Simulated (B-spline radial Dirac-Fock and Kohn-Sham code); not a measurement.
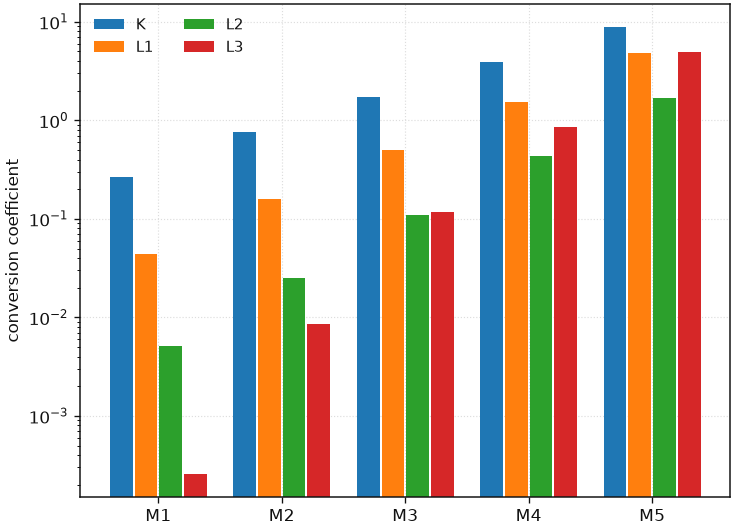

Internal conversion coefficients by shell for magnetic multipoles at a transition energy of 397 keV (K and L shells). System: radium (Z = 88). The calculation used a Dirac–Hartree–Slater potential of the neutral atom, no hole, surface-current nucleus (a radial B-spline solver).

### What are the L1 : L2 : L3 ratios for M2?

18.5 : 2.93 : 1.

### How does the sum of the shells shown change with multipole order?

From 0.316 for M1 to 20.4 for M5.
